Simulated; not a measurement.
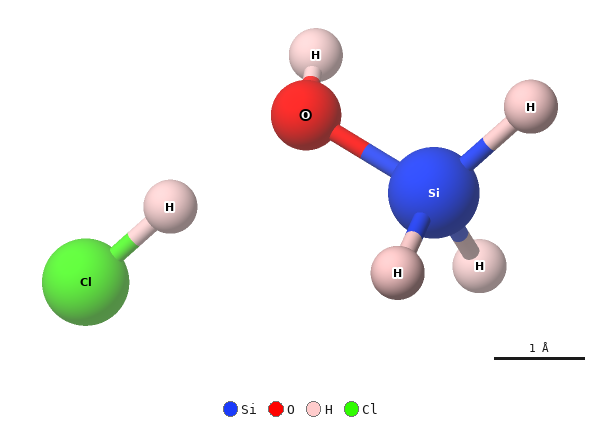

*The starting structure (ball-and-stick view, seen at a tilt).*

## Nudged elastic band of SiH5ClO

- system: SiH5ClO
- method: RKS revPBE/def2-SVP

It belongs to a series of runs on one base structure; here: band between the two ends.

Output
```
Engine: dft, aarch64-unknown-linux-gnu
Functional definition: revPBE
  parameter kappa = 1.245
  parameter beta = 0.06672455060314922
  exchange = pbe_x(kappa = kappa, mu = beta*pi^2/3)
  correlation = pbe_c(beta = beta)
824 factors; their error is unknown
mean field evaluation 1: about -22512.6709 eV, gradient 4.9e1 eV
mean field evaluation 2: about -22493.2776 eV, gradient 1.1e2 eV
mean field evaluation 4: about -22516.9793 eV, gradient 3.4e0 eV
mean field evaluation 8: about -22517.0084 eV, gradient 2.9e-2 eV
mean field evaluation 16: about -22516.9574 eV, gradient 2.2e-5 eV
mean field -22516.95744145 eV, -827.4829234312 hartree, gradient 2.2e-5 eV, S^2 0.000000; 0 other end points of the search recorded, 0 dependent functions left out
the calculation of the forces begins
reference -22516.95748151 eV, -827.4829249037 hartree; 22, 22 occupied and 53, 53 virtual orbitals, 824 factors
824 factors; their error is unknown
mean field evaluation 32: about -22517.0010 eV, gradient 4.9e-5 eV
mean field -22517.00102800 eV, -827.4845252076 hartree, gradient 4.9e-5 eV, S^2 0.000000; 0 other end points of the search recorded, 0 dependent functions left out
[... from here on the field's lines of each further geometry are left out, up to the last ...]
NEB iter   1: max|band force component| = 4.985e0 eV/Å  barrier→ = 2.0484 eV  barrier← = 2.0919 eV  Δτ_max = 0.2000 Å  (196 SCF iters)
NEB iter   2: max|band force component| = 1.518e0 eV/Å  barrier→ = 1.2887 eV  barrier← = 1.3323 eV  Δτ_max = 0.1970 Å  (167 SCF iters)
NEB iter   3: max|band force component| = 6.933e-1 eV/Å  barrier→ = 0.9017 eV  barrier← = 0.9453 eV  Δτ_max = 0.1874 Å  (170 SCF iters)
NEB iter   4: max|band force component| = 5.011e-1 eV/Å  barrier→ = 0.9308 eV  barrier← = 0.9744 eV  Δτ_max = 0.0927 Å  (164 SCF iters)
NEB iter   5: max|band force component| = 3.045e-1 eV/Å  barrier→ = 0.9134 eV  barrier← = 0.9570 eV  Δτ_max = 0.1265 Å  (161 SCF iters)
NEB iter   6: max|band force component| = 1.798e-1 eV/Å  barrier→ = 0.8991 eV  barrier← = 0.9427 eV  Δτ_max = 0.0642 Å  (160 SCF iters)
NEB iter   7: max|band force component| = 1.435e-1 eV/Å  barrier→ = 0.9034 eV  barrier← = 0.9470 eV  Δτ_max = 0.1981 Å  (160 SCF iters)
NEB iter   8: max|band force component| = 6.995e-1 eV/Å  barrier→ = 0.8922 eV  barrier← = 0.9358 eV  Δτ_max = 0.0998 Å  (161 SCF iters)
NEB iter   9: max|band force component| = 8.917e-1 eV/Å  barrier→ = 0.8660 eV  barrier← = 0.9096 eV  Δτ_max = 0.0503 Å  (162 SCF iters)
NEB iter  10: max|band force component| = 1.750e-1 eV/Å  barrier→ = 0.8548 eV  barrier← = 0.8984 eV  Δτ_max = 0.0993 Å  (158 SCF iters)
NEB iter  11: max|band force component| = 8.667e-1 eV/Å  barrier→ = 0.8577 eV  barrier← = 0.9013 eV  Δτ_max = 0.0504 Å  (158 SCF iters)
NEB iter  12: max|band force component| = 3.720e-1 eV/Å  barrier→ = 0.8399 eV  barrier← = 0.8835 eV  Δτ_max = 0.0994 Å  (156 SCF iters)
NEB iter  13: max|band force component| = 2.999e-1 eV/Å  barrier→ = 0.8358 eV  barrier← = 0.8794 eV  Δτ_max = 0.1009 Å  (159 SCF iters)
NEB iter  14: max|band force component| = 4.579e-1 eV/Å  barrier→ = 0.8290 eV  barrier← = 0.8726 eV  Δτ_max = 0.0505 Å  (160 SCF iters)
NEB iter  15: max|band force component| = 3.179e-1 eV/Å  barrier→ = 0.8169 eV  barrier← = 0.8604 eV  Δτ_max = 0.0496 Å  (161 SCF iters)
NEB iter  16: max|band force component| = 3.142e-1 eV/Å  barrier→ = 0.8064 eV  barrier← = 0.8500 eV  Δτ_max = 0.0496 Å  (161 SCF iters)
NEB iter  17: max|band force component| = 2.893e-1 eV/Å  barrier→ = 0.7932 eV  barrier← = 0.8368 eV  Δτ_max = 0.0993 Å  (162 SCF iters)
NEB iter  18: max|band force component| = 3.840e-1 eV/Å  barrier→ = 0.7530 eV  barrier← = 0.7966 eV  Δτ_max = 0.1959 Å  (159 SCF iters)
NEB iter  19: max|band force component| = 5.082e-1 eV/Å  barrier→ = 0.7111 eV  barrier← = 0.7547 eV  Δτ_max = 0.1999 Å  (160 SCF iters)
NEB iter  20: max|band force component| = 8.105e-1 eV/Å  barrier→ = 0.8308 eV  barrier← = 0.8744 eV  Δτ_max = 0.1001 Å  (172 SCF iters)
NEB iter  21: max|band force component| = 1.835e0 eV/Å  barrier→ = 0.8829 eV  barrier← = 0.9265 eV  Δτ_max = 0.0503 Å  (157 SCF iters)
NEB iter  22: max|band force component| = 8.629e-1 eV/Å  barrier→ = 0.8992 eV  barrier← = 0.9428 eV  Δτ_max = 0.0985 Å  (156 SCF iters)
NEB iter  23: max|band force component| = 2.308e-1 eV/Å  barrier→ = 0.9279 eV  barrier← = 0.9714 eV  Δτ_max = 0.1963 Å  (159 SCF iters)
NEB iter  24: max|band force component| = 1.820e-1 eV/Å  barrier→ = 0.9714 eV  barrier← = 1.0150 eV  Δτ_max = 0.2000 Å  (160 SCF iters)
NEB iter  25: max|band force component| = 1.091e0 eV/Å  barrier→ = 0.9897 eV  barrier← = 1.0333 eV  Δτ_max = 0.1004 Å  (169 SCF iters)
NEB iter  26: max|band force component| = 9.140e-1 eV/Å  barrier→ = 0.9879 eV  barrier← = 1.0314 eV  Δτ_max = 0.0997 Å  (159 SCF iters)
NEB iter  27: max|band force component| = 1.981e-1 eV/Å  barrier→ = 0.9538 eV  barrier← = 0.9974 eV  Δτ_max = 0.2000 Å  (158 SCF iters)
NEB iter  28: max|band force component| = 1.332e0 eV/Å  barrier→ = 0.8996 eV  barrier← = 0.9432 eV  Δτ_max = 0.0984 Å  (181 SCF iters)
NEB iter  29: max|band force component| = 4.388e-1 eV/Å  barrier→ = 0.8454 eV  barrier← = 0.8890 eV  Δτ_max = 0.1993 Å  (161 SCF iters)
NEB iter  30: max|band force component| = 4.139e-1 eV/Å  barrier→ = 0.7750 eV  barrier← = 0.8186 eV  Δτ_max = 0.1690 Å  (167 SCF iters)
NEB iter  31: max|band force component| = 1.669e-1 eV/Å  barrier→ = 0.7825 eV  barrier← = 0.8261 eV  Δτ_max = 0.0282 Å  (166 SCF iters)
NEB iter  32: max|band force component| = 1.289e-1 eV/Å  barrier→ = 0.7860 eV  barrier← = 0.8296 eV  Δτ_max = 0.1925 Å  (159 SCF iters)
NEB iter  33: max|band force component| = 3.383e-1 eV/Å  barrier→ = 0.8009 eV  barrier← = 0.8445 eV  Δτ_max = 0.0999 Å  (160 SCF iters)
NEB iter  34: max|band force component| = 4.893e-1 eV/Å  barrier→ = 0.7873 eV  barrier← = 0.8309 eV  Δτ_max = 0.0502 Å  (162 SCF iters)
NEB iter  35: max|band force component| = 1.852e-1 eV/Å  barrier→ = 0.7549 eV  barrier← = 0.7985 eV  Δτ_max = 0.0985 Å  (161 SCF iters)
NEB iter  36: max|band force component| = 2.374e-1 eV/Å  barrier→ = 0.7564 eV  barrier← = 0.8000 eV  Δτ_max = 0.0494 Å  (163 SCF iters)
NEB iter  37: max|band force component| = 1.470e-1 eV/Å  barrier→ = 0.7660 eV  barrier← = 0.8096 eV  Δτ_max = 0.0474 Å  (162 SCF iters)
NEB iter  38: max|band force component| = 7.841e-2 eV/Å  barrier→ = 0.7580 eV  barrier← = 0.8016 eV  Δτ_max = 0.0080 Å  (156 SCF iters)
NEB iter  39: max|band force component| = 6.092e-2 eV/Å  barrier→ = 0.7572 eV  barrier← = 0.8008 eV  Δτ_max = 0.0492 Å  (126 SCF iters)
NEB iter  40: max|band force component| = 1.218e-1 eV/Å  barrier→ = 0.7649 eV  barrier← = 0.8085 eV  Δτ_max = 0.0245 Å  (157 SCF iters)
the calculation of the forces begins
reference -22516.94000170 eV, -827.4822825322 hartree; 22, 22 occupied and 53, 53 virtual orbitals, 824 factors
824 factors; their error is unknown
mean field evaluation 1920: about -22516.1921 eV, gradient 4.8e-5 eV
mean field -22516.19212417 eV, -827.4547985402 hartree, gradient 8.2e-6 eV, S^2 0.000000; 1 other end points of the search recorded, 0 dependent functions left out
the calculation of the forces begins
reference -22516.19216102 eV, -827.4547998943 hartree; 22, 22 occupied and 53, 53 virtual orbitals, 824 factors
NEB iter  41: max|band force component| = 3.949e-2 eV/Å  barrier→ = 0.7653 eV  barrier← = 0.8089 eV  Δτ_max = 0.0000 Å  (317 SCF iters)
```

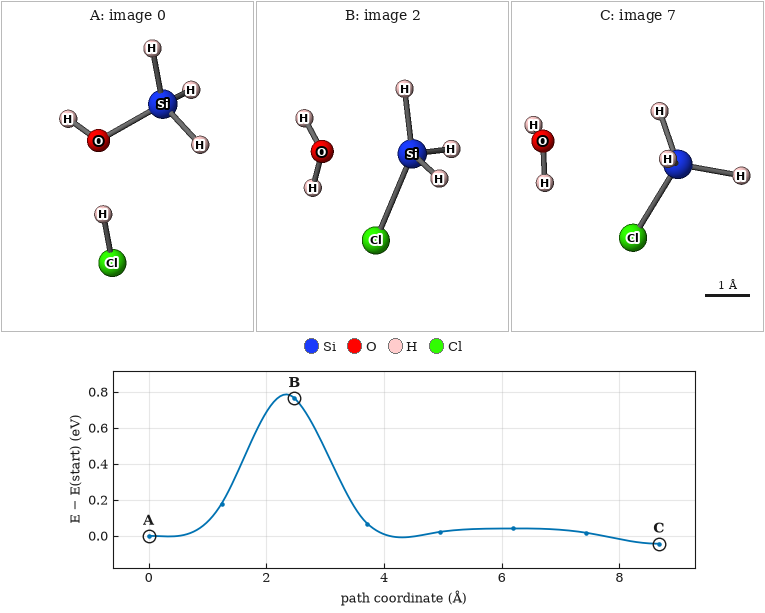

*Images of the last band (counted from 0; ball-and-stick, seen at a tilt) above the energy along the path; the line is a cubic interpolation that uses the forces.*

The highest image is number 2, 0.765 eV above the start and 0.809 eV above the end; the end lies 0.044 eV below the start. The path is 8.67 Å long. The band converged in 41 iterations.

```
Total energy: -22516.19216102 eV, -827.4547998943 hartree
Atom 0 at     0.109475    -0.286096    -0.091971 Å, force     0.034360    -0.083418    -0.053566 eV/Å
Atom 1 at     0.180196     0.006582     1.993857 Å, force     0.009818     0.069924     0.067692 eV/Å
Atom 2 at    -0.729616     0.069660     2.350181 Å, force     0.026295     0.009012     0.059191 eV/Å
Atom 3 at     1.328314     0.404427    -0.616617 Å, force     0.009236    -0.005162    -0.010072 eV/Å
Atom 4 at    -0.930585     0.829672     0.059421 Å, force     0.015291    -0.139046     0.077271 eV/Å
Atom 5 at    -0.624080    -1.163228    -1.068644 Å, force     0.026897     0.011604    -0.159441 eV/Å
Atom 6 at     1.160624    -2.185663     0.745916 Å, force    -0.101807     0.051112    -0.101614 eV/Å
Atom 7 at     0.539770    -0.905957     2.202656 Å, force    -0.020091     0.085974     0.120538 eV/Å
Dipole moment:    -0.404174     0.282796     0.478575 e Å
this run last wrote the band of iteration 41 to [file]
```

The last band as extended XYZ (Å, eV, eV/Å)
```
8
Properties=species:S:1:pos:R:3:forces:R:3 image=0 energy=-22516.95744
Si   -0.2331    0.2692   -0.1140    0.0034  -0.0055   0.0121
O     0.0231   -0.1259    1.5303   -0.0062   0.0041  -0.0094
H    -0.7861   -0.2162    2.0661    0.0019  -0.0017  -0.0024
H     1.1375    0.4249   -0.6933    0.0025   0.0026  -0.0009
H    -1.0042    1.5583   -0.2216    0.0019  -0.0040  -0.0024
H    -0.9920   -0.8140   -0.8328   -0.0063   0.0050   0.0003
Cl    1.7786   -2.7301    1.9664   -0.0094   0.0189  -0.0024
H     1.1103   -1.5968    1.8738    0.0122  -0.0196   0.0052
8
Properties=species:S:1:pos:R:3:forces:R:3 image=1 energy=-22516.77903
Si   -0.0898    0.0815   -0.0013   -0.1029   0.1960   0.0590
O     0.0502   -0.0089    1.7284   -0.0720  -0.0068  -0.1470
H    -0.7829    0.1004    2.2233   -0.0256   0.0235  -0.0712
H     1.2642    0.4482   -0.5206   -0.0332   0.0164   0.0448
H    -1.0814    1.1835   -0.2059   -0.0738   0.1933  -0.1439
H    -0.6180   -1.1371   -0.7085   -0.0018   0.0150   0.1968
Cl    1.4396   -2.4721    1.2183    0.1346  -0.1460   0.2586
H     0.8522   -1.4262    1.8412    0.1747  -0.2914  -0.1970
8
Properties=species:S:1:pos:R:3:forces:R:3 image=2 energy=-22516.19212
Si    0.1095   -0.2861   -0.0920    0.0344  -0.0834  -0.0536
O     0.1802    0.0066    1.9939    0.0098   0.0699   0.0677
H    -0.7296    0.0697    2.3502    0.0263   0.0090   0.0592
H     1.3283    0.4044   -0.6166    0.0092  -0.0052  -0.0101
H    -0.9306    0.8297    0.0594    0.0153  -0.1390   0.0773
H    -0.6241   -1.1632   -1.0686    0.0269   0.0116  -0.1594
Cl    1.1606   -2.1857    0.7459   -0.1018   0.0511  -0.1016
H     0.5398   -0.9060    2.2027   -0.0201   0.0860   0.1205
8
Properties=species:S:1:pos:R:3:forces:R:3 image=3 energy=-22516.88925
Si    0.1071   -0.4495   -0.3969   -0.0047  -0.0480  -0.0971
O     0.3375    0.2402    2.4495    0.0454   0.0724   0.1446
H    -0.6302    0.1522    2.5457    0.0326   0.0275   0.0625
H     1.3076    0.4210   -0.5946   -0.0106   0.0055   0.0029
H    -1.0374    0.3175    0.1928   -0.0330  -0.1674   0.0403
H    -0.3892   -1.0131   -1.6922    0.0754   0.0448  -0.1936
Cl    0.7168   -2.2020    0.6359   -0.1368  -0.0033  -0.0330
H     0.6218   -0.6970    2.4346    0.0316   0.0685   0.0735
8
Properties=species:S:1:pos:R:3:forces:R:3 image=4 energy=-22516.93518
Si    0.1556   -0.4658   -0.7361   -0.0035  -0.0007   0.0180
O     0.0823    0.2928    2.9781    0.0131  -0.0117  -0.0324
H    -0.7112   -0.2260    3.2106    0.0069   0.0217  -0.0319
H     1.3665    0.4017   -0.9080   -0.0051   0.0094   0.0338
H    -0.9669    0.2929   -0.1010   -0.0182  -0.0077   0.0084
H    -0.2735   -1.0116   -2.0680    0.0085   0.0033   0.0100
Cl    0.6773   -2.1003    0.4788   -0.0024  -0.0028   0.0057
H     0.7041   -0.4144    2.7204    0.0008  -0.0115  -0.0116
8
Properties=species:S:1:pos:R:3:forces:R:3 image=5 energy=-22516.91640
Si    0.3076   -0.3559   -0.7063   -0.0018   0.0023   0.0048
O    -0.2272    0.0864    3.0141    0.0009   0.0004   0.0041
H    -1.0234   -0.4749    3.0653    0.0007   0.0003  -0.0008
H     1.3793    0.4320   -1.4008    0.0004  -0.0002   0.0000
H    -0.4761    0.5031    0.2355   -0.0012  -0.0003  -0.0024
H    -0.5860   -1.0101   -1.7198    0.0013  -0.0008  -0.0014
Cl    1.2281   -1.8708    0.4292    0.0009  -0.0028  -0.0018
H     0.4318   -0.5404    2.6576   -0.0014   0.0011  -0.0024
8
Properties=species:S:1:pos:R:3:forces:R:3 image=6 energy=-22516.93996
Si    0.4060   -0.2094   -0.6246    0.0033   0.0039   0.0051
O    -0.5355   -0.1622    2.8244   -0.0116  -0.0100  -0.0083
H    -1.1514   -0.9106    2.9332   -0.0053  -0.0119  -0.0048
H     1.2683    0.2630   -1.7587   -0.0048  -0.0127  -0.0192
H     0.0172    0.9295    0.2604    0.0229   0.0191  -0.0005
H    -0.8040   -0.9143   -1.1631   -0.0122   0.0002   0.0261
Cl    1.5313   -1.6045    0.4820    0.0124   0.0098   0.0038
H     0.3022   -0.6222    2.6212   -0.0047   0.0017  -0.0021
8
Properties=species:S:1:pos:R:3:forces:R:3 image=7 energy=-22517.00103
Si    0.4344   -0.1111   -0.4401    0.0033  -0.0005  -0.0071
O    -0.6785   -0.3532    2.5481    0.0038  -0.0222  -0.0038
H    -1.1897   -1.1731    2.4080   -0.0012   0.0137   0.0028
H     0.9682    0.0111   -1.8397    0.0003  -0.0024  -0.0016
H     0.4414    1.2315    0.2183   -0.0024  -0.0037   0.0070
H    -0.9309   -0.7257   -0.4935    0.0046   0.0012   0.0028
Cl    1.7555   -1.4099    0.5687   -0.0061   0.0045  -0.0015
H     0.2337   -0.7001    2.6051   -0.0023   0.0093   0.0014
```

This output came from the following input.

Input
```yaml
crystal:
  periodic: [false, false, false]
  atoms:
    - { symbol: Si, position_ang: [-0.233102, 0.269157, -0.114026] }
    - { symbol: O, position_ang: [0.023099, -0.125942, 1.530336] }
    - { symbol: H, position_ang: [-0.786093, -0.216166, 2.06614] }
    - { symbol: H, position_ang: [1.137516, 0.424936, -0.693325] }
    - { symbol: H, position_ang: [-1.004239, 1.558294, -0.221625] }
    - { symbol: H, position_ang: [-0.992018, -0.814048, -0.832847] }
    - { symbol: Cl, position_ang: [1.778607, -2.730054, 1.96636] }
    - { symbol: H, position_ang: [1.110329, -1.596779, 1.873786] }
basis:
  gaussian: { orbitals: def2-SVP }
hamiltonian:
  xc: revpbe
neb:
  order_check: false
  images: 6
  f_tol: 0.05
  max_iterations: 60
  climbing: false
  final_atoms:
    - { symbol: Si, position_ang: [0.4343594, -0.11112135, -0.44005418] }
    - { symbol: O, position_ang: [-0.67846717, -0.35320246, 2.5480992] }
    - { symbol: H, position_ang: [-1.18965726, -1.17310208, 2.40794961] }
    - { symbol: H, position_ang: [0.96817953, 0.01114658, -1.8397244] }
    - { symbol: H, position_ang: [0.44140358, 1.23145885, 0.21826221] }
    - { symbol: H, position_ang: [-0.93092213, -0.72574238, -0.4935259] }
    - { symbol: Cl, position_ang: [1.75550146, -1.40992089, 0.56873183] }
    - { symbol: H, position_ang: [0.2337016, -0.70011827, 2.60506064] }
  initial_path:
    images:
      - { positions_ang: [[-0.233102, 0.269157, -0.114026], [0.023099, -0.125942, 1.530336], [-0.786093, -0.216166, 2.06614], [1.137516, 0.424936, -0.693325], [-1.004239, 1.558294, -0.221625], [-0.992018, -0.814048, -0.832847], [1.778607, -2.730054, 1.96636], [1.110329, -1.596779, 1.873786]] }
      - { positions_ang: [[-0.16960223, 0.20069329, -0.07569593], [0.02050224, -0.10711449, 1.67823982], [-0.81568191, -0.25776863, 2.1567298], [1.2010446, 0.3205739, -0.6329625], [-0.92054721, 1.46645839, -0.27392072], [-0.90789047, -0.90819489, -0.74059999], [1.63552658, -2.49868624, 1.60031508], [0.99074741, -1.44656331, 1.86269345]] }
      - { positions_ang: [[-0.10610246, 0.13222958, -0.03736587], [0.01790547, -0.08828698, 1.82614364], [-0.84527083, -0.29937126, 2.24731961], [1.2645732, 0.21621179, -0.5726], [-0.83685542, 1.37462278, -0.32621645], [-0.82376294, -1.00234179, -0.64835297], [1.49244617, -2.26731849, 1.23427015], [0.87116582, -1.29634763, 1.85160089]] }
      - { positions_ang: [[-0.0426027, 0.06376587, 0.0009642], [0.01530871, -0.06945948, 1.97404746], [-0.87485974, -0.34097389, 2.33790941], [1.3281018, 0.11184969, -0.5122375], [-0.75316363, 1.28278717, -0.37851217], [-0.73963541, -1.09648868, -0.55610596], [1.34936575, -2.03595073, 0.86822523], [0.75158423, -1.14613194, 1.84050834]] }
      - { positions_ang: [[0.05274893, 0.00944039, -0.04561126], [-0.08491503, -0.10192526, 2.1194422], [-0.93251178, -0.47767905, 2.38673935], [1.30391087, 0.05273692, -0.67600884], [-0.54664327, 1.23609643, -0.31567114], [-0.73090743, -1.08387359, -0.50763152], [1.34606496, -1.84736029, 0.66856406], [0.62635174, -1.01803755, 1.94497614]] }
      - { positions_ang: [[0.17995242, -0.03074686, -0.17709223], [-0.28276574, -0.18568433, 2.26232787], [-1.01822694, -0.70948673, 2.39380944], [1.19200042, 0.03887347, -1.06391403], [-0.21729432, 1.23455057, -0.13769336], [-0.797579, -0.96449652, -0.50292965], [1.48254379, -1.70154716, 0.63528665], [0.49546836, -0.91206446, 2.16500431]] }
      - { positions_ang: [[0.30715591, -0.0709341, -0.30857321], [-0.48061646, -0.26944339, 2.40521353], [-1.1039421, -0.9412944, 2.40087952], [1.08008998, 0.02501002, -1.45181921], [0.11205463, 1.23300471, 0.04028442], [-0.86425056, -0.84511945, -0.49822777], [1.61902262, -1.55573402, 0.60200924], [0.36458498, -0.80609136, 2.38503248]] }
      - { positions_ang: [[0.4343594, -0.11112135, -0.44005418], [-0.67846717, -0.35320246, 2.5480992], [-1.18965726, -1.17310208, 2.40794961], [0.96817953, 0.01114658, -1.8397244], [0.44140358, 1.23145885, 0.21826221], [-0.93092213, -0.72574238, -0.4935259], [1.75550146, -1.40992089, 0.56873183], [0.2337016, -0.70011827, 2.60506064]] }
```

Run as:
```bash
dft run input.yaml --threads 2 --pin off --max-ram 3072MiB --backend cpu --events-out ev --progress --plain --runs-dir out
```

Results in brief

```csv
quantity,value
outcome,converged
"highest image above the start",0.765 eV
"highest image above the end",0.809 eV
hardware,"2 threads of Arm Neoverse V1, 24 GiB of memory available, shared host"
wall time,3.9 min (CPU time 7.5 min)
peak memory,0.16 GiB
```

Remarks

Whether the highest image is a saddle point, and of what order, was not checked.
